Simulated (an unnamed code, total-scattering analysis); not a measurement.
**Reading the total scattering of a disordered sample**

The sample: aqueous MgCl2 (30 H2O, 2 Mg2+ and 4 Cl-; O 31.2, H 62.5, Mg 2.1, Cl 4.2 atom %) at 330 K, fixed volume (mean pressure 0.6 GPa), ρ₀ = 0.0965 Å⁻³. The data come from ab initio molecular dynamics with the unnamed code (revPBE-D3(BJ), plane waves, PAW default files, Langevin thermostat, no spin, fixed volume, H with the mass of D). The average runs over 0.79 ps of 96 atoms, so shells between rare elements are rough. Mean temperature 334 K, largest m.s.d. 0.87 Å², energy drift -2 meV an atom (last third less first, no steady trend), Langevin friction 10 ps⁻¹; the first quarter of the run is discarded. Start: last frame of a classical run of this cell at the same density and temperature. So short a stretch relaxes bonds and nearest shells but still remembers its start. It is a liquid that moves slowly on the time of the run as far as so short a run tells.

S(Q) is the Faber–Ziman total, Σ ci cj fi fj (Sij − 1)/⟨f⟩² + 1. Below 4 Å⁻¹ the partials are summed on the cell's own reciprocal vectors (from 0.63 Å⁻¹) and folded with a Gaussian of σ = 0.14 Å⁻¹; above it they are transforms of g(r) out to 6.8 Å, tapered over the last 40 %. The fold lowers sharp peaks, and with so few vectors their positions are good to about 0.1 Å⁻¹. X-rays take neutral-atom form factors, neutrons coherent lengths (O 5.8037, H 6.6681, Mg 5.375, Cl 9.5792 fm). Hydrogen is taken as deuterium. G(r) = 4πrρ₀[g(r) − 1] carries the resolution of a Lorch-windowed transform up to 20 Å⁻¹. The patterns are simulated, not measured. The cell is small: beyond half the box only the part of each shell inside it is counted, and low-Q values rest on few vectors.

X-ray, Q (Å⁻¹) and value: 0.6 -0.83, 0.9 -0.60, 1.2 -0.33, 1.5 -0.26, 1.8 0.94, 2.1 1.21, 2.4 1.52, 2.7 1.67, 3.0 1.11, 3.3 0.91, 3.6 0.65, 3.9 0.77, 4.2 1.15, 4.5 1.29, 4.8 1.08, 5.1 0.81, 5.4 0.71, 5.7 0.79, 6.0 0.98, 6.3 1.13, 6.6 1.15, 6.9 1.07, 7.2 1.02, 7.5 1.01, 7.8 0.99, 8.1 0.96, 8.4 0.97, 8.7 0.97, 9.0 0.97, 9.3 0.99, 9.6 1.04, 9.9 1.08, 10.2 1.07, 10.5 1.01, 10.8 0.95, 11.1 0.94, 11.4 0.94, 11.7 0.96, 12.0 1.00

neutron, Q (Å⁻¹) and value: 0.6 0.12, 0.9 0.16, 1.2 0.34, 1.5 0.63, 1.8 1.44, 2.1 1.70, 2.4 1.61, 2.7 1.11, 3.0 0.86, 3.3 0.80, 3.6 0.83, 3.9 0.90, 4.2 0.90, 4.5 0.84, 4.8 0.78, 5.1 0.79, 5.4 0.84, 5.7 0.89, 6.0 0.94, 6.3 0.99, 6.6 1.02, 6.9 1.04, 7.2 1.07, 7.5 1.09, 7.8 1.11, 8.1 1.13, 8.4 1.15, 8.7 1.14, 9.0 1.11, 9.3 1.07, 9.6 1.03, 9.9 0.98, 10.2 0.92, 10.5 0.88, 10.8 0.87, 11.1 0.87, 11.4 0.88, 11.7 0.91, 12.0 0.95

G(r):

```csv
r (Å),X-ray,neutron
0.6,-0.38,-0.78
0.7,-0.34,-0.94
0.8,-0.28,0.16
0.9,-0.23,2.23
1.0,-0.29,2.96
1.1,-0.50,1.37
1.2,-0.79,-0.84
1.3,-1.08,-1.62
1.4,-1.36,-1.01
1.5,-1.59,-0.37
1.6,-1.75,-0.32
1.7,-1.89,-0.72
1.8,-1.84,-1.17
1.9,-1.31,-1.31
2.0,-0.49,-1.11
2.1,-0.12,-0.85
2.2,-0.67,-0.72
2.3,-1.55,-0.74
2.4,-1.91,-0.87
2.5,-1.47,-0.94
2.6,-0.55,-0.81
2.7,0.22,-0.55
2.8,0.57,-0.30
2.9,0.89,-0.07
3.0,1.60,0.21
3.1,2.35,0.52
3.2,2.43,0.76
3.3,1.81,0.90
3.4,0.94,0.91
3.5,0.19,0.88
3.6,-0.38,0.83
3.7,-0.75,0.73
3.8,-0.85,0.59
3.9,-0.72,0.44
4.0,-0.46,0.30
4.1,-0.18,0.16
4.2,0.03,0.03
4.3,0.18,-0.07
4.4,0.35,-0.11
4.5,0.50,-0.11
4.6,0.49,-0.09
4.7,0.32,-0.09
4.8,0.09,-0.13
4.9,-0.01,-0.18
5.0,0.08,-0.21
5.1,0.23,-0.19
5.2,0.17,-0.16
5.3,-0.14,-0.14
5.4,-0.41,-0.14
5.5,-0.42,-0.14
5.6,-0.32,-0.16
5.7,-0.30,-0.17
5.8,-0.17,-0.10
5.9,0.25,0.04
6.0,0.77,0.23
```

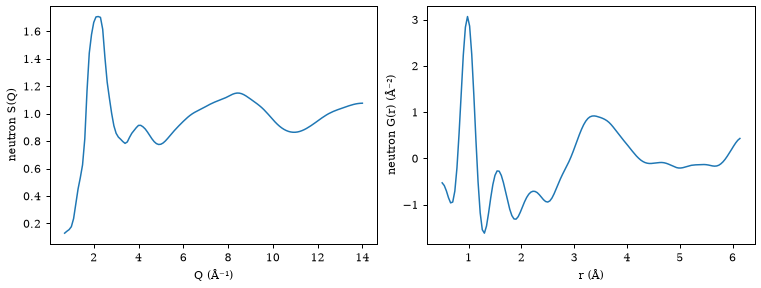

Q: Assign the low-r maxima. Which coordination numbers can be read off, and what are they?

Each pair enters with the weight ci cj fi fj (2 − δij)/⟨f⟩², taking f = Z for X-rays at Q = 0: H–H 0.02 / 0.41; O–O 0.37 / 0.08; O–H 0.19 / 0.36; O–Cl 0.21 / 0.03; H–Cl 0.05 / 0.08; O–Mg 0.07 / 0.01; Cl–Cl 0.03 / 0.00; H–Mg 0.02 / 0.02 (X-ray / neutron).

| radiation | maximum (Å) | G (Å⁻²) | pairs that make it (share of the curvature of G, each pair at the same resolution) |
| --- | --- | --- | --- |
| X-ray | 2.09 | -0.12 | O–Mg 98 % |
| X-ray | 3.16 | 2.51 | O–Cl 93 % |
| X-ray | 4.55 | 0.52 | O–Cl 90 % |
| neutron | 0.98 | 3.07 | O–H 100 % |
| neutron | 1.56 | -0.26 | H–H 99 % |
| neutron | 3.37 | 0.92 | O–H 62 %, H–Cl 35 % |

The first neutron peak is mostly one pair, so its area estimates the neighbours: ∫ r [G + 4πρ₀r] dr from 0.53 to 1.26 Å is 1.16, and times c(H)/weight = 0.625/0.359 gives 2.0 H around each O; the count from the coordinates is 2.00.

From the coordinates:

| pair | first peak (Å) | g there | first minimum (Å) | g there | neighbours | kind |
| --- | --- | --- | --- | --- | --- | --- |
| O–H | 0.98 | 29.6 | 1.26 | 0.00 | 2.0 H per O, 1.0 O per H | within molecules |
| H–H | 1.56 | 3.4 | 1.84 | 0.09 | 1.0 | within molecules |
| O–Mg | 2.06 | 13.8 | 2.62 | 0.00 | 0.3 Mg per O, 5.0 O per Mg | between molecules |
| H–Cl | 2.18 | 2.8 | 2.82 | 0.47 | 0.3 Cl per H, 5.0 H per Cl | between molecules |
| Mg–Cl | 2.59 | 10.9 | 3.02 | 0.15 | 0.9 Cl per Mg, 0.5 Mg per Cl | between molecules |
| O–O | 2.77 | 2.8 | 3.56 | 0.92 | 5.1 | between molecules |
| O–Cl | 3.15 | 4.0 | 4.08 | 0.47 | 1.2 Cl per O, 8.7 O per Cl | between molecules |

Distances within molecules give the sharpest pair functions, and with hydrogen they rule the neutron S(Q) at high Q: O–H 0.98 Å and H–H 1.56 Å (first peaks only). Between molecules or ions, shells with a clear end include O–Mg at 2.06 Å (0.3 Mg per O, 5.0 O per Mg) and Mg–Cl at 2.59 Å (0.9 Cl per Mg, 0.5 Mg per Cl). Mg holds 5.0 O and 0.9 Cl in its first shell, 5.9 in all; contact pairs exchange slowly and may come from the start. On the last frame 88 % of the H on O, N or F point at an acceptor of another molecule or at an anion within hydrogen-bond range (2.35 Å to O, N, F; 2.85 Å to Cl, Br, I).

Cost of the run (unnamed code, dynamics of 1046 steps, revPBE-D3(BJ), MgH30Cl2O15, 96 atoms, k-mesh 1×1×1, cutoff 420 eV): 70 min of wall time on 4 threads of Arm Neoverse V1, shared host.

[Logs are printed without paths, hosts, clocks, repeated set-up lines and the standing remarks that a program may print on its own settings, such as how far it seeks lower states.]
